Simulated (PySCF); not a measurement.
# Atomic calculation for No⁶⁴⁺

- system: No⁶⁴⁺, configuration 1s2 2s2 2p6 3s2 3p6 3d10 4s2 4p6 4d2, multiplicity 3.
- method: unrestricted PBE0, even-tempered 17s11p8d4f3g, non-relativistic, point nucleus (PySCF)

**The program's output (extracts)**
```
damping factor = 0
level_shift factor = 0
DIIS = <class 'pyscf.scf.diis.CDIIS'>
diis_start_cycle = 1
diis_space = 10
diis_damp = 0
SCF conv_tol = 1e-09
SCF conv_tol_grad = None
number electrons alpha = 20  beta = 18
XC functionals = PBE0
    C. Adamo and V. Barone.,  J. Chem. Phys. 110, 6158 (1999)
    M. Ernzerhof and G. E. Scuseria.,  J. Chem. Phys. 110, 5029 (1999)
cycle= 1 E= -29346.2270133271  delta_E= -0.0113  |g|= 0.0189  |ddm|= 0.067
cycle= 2 E= -29346.2270151678  delta_E= -1.84e-06  |g|= 0.000641  |ddm|= 0.00122
cycle= 3 E= -29346.22701517  delta_E= -2.22e-09  |g|= 5.64e-05  |ddm|= 1.78e-05
cycle= 4 E= -29346.22701517  delta_E= -2.55e-11  |g|= 3.02e-06  |ddm|= 1.8e-06
converged SCF energy = -29346.22701517  <S^2> = 2.0000539  2S+1 = 3.000036
```

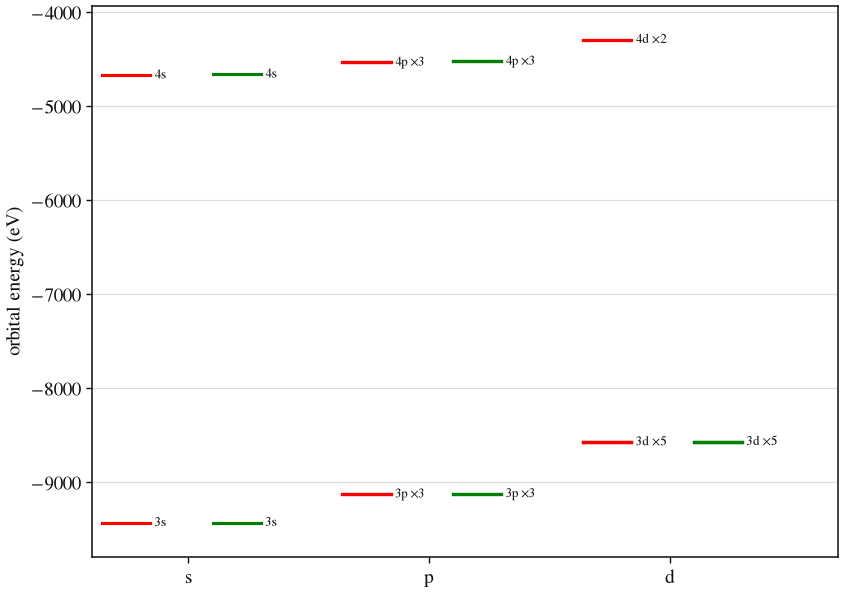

**Figure 1.** Orbital energies of the mean field, from the top down to −9430 eV, by angular momentum, α spin at the left of each column and β at the right; ×n counts the orbitals under one label. The highest filled orbital is 4d α at −4291 eV, the lowest empty one d α at −4266 eV.

**The input**
```python
from pyscf import gto, scf, dft, mp, cc
mol = gto.M(atom="No 0 0 0", charge=64, spin=2, symmetry="D2h",
            basis=gto.etbs([(0, 17, 11, 2.5), (1, 11, 14, 2.5), (2, 8, 14, 2.5), (3, 4, 57, 2.7), (4, 3, 85, 2.7)]))
mf = dft.UKS(mol, xc="PBE0")
mf.irrep_nelec = {'Ag': (7, 6), 'B1g': (2, 1), 'B2g': (1, 1), 'B3g': (1, 1), 'B1u': (3, 3), 'B2u': (3, 3), 'B3u': (3, 3)}
mf.kernel()
```

The script is an equivalent of what the driver set up; the driver started from orbitals of its own, so the log can be shorter than this script's would be, and it computed the properties (radii, ⟨L²⟩, response) afterwards. It held the occupations shell by shell, which the script's counts by irreducible representation don't always enforce.

**Results in brief**

- outcome: converged
- total energy: −29346.2270 hartree
- kinetic energy: 29331.2932 hartree
- ⟨S²⟩: 2.000
- ⟨L²⟩: 12.00
- SCF iterations: 4
- hardware: 1 CPU thread, shared host
- CPU time: 5.4 s (integrals apart)

**Remarks**

Relativity is left out, which matters for an atom this heavy.
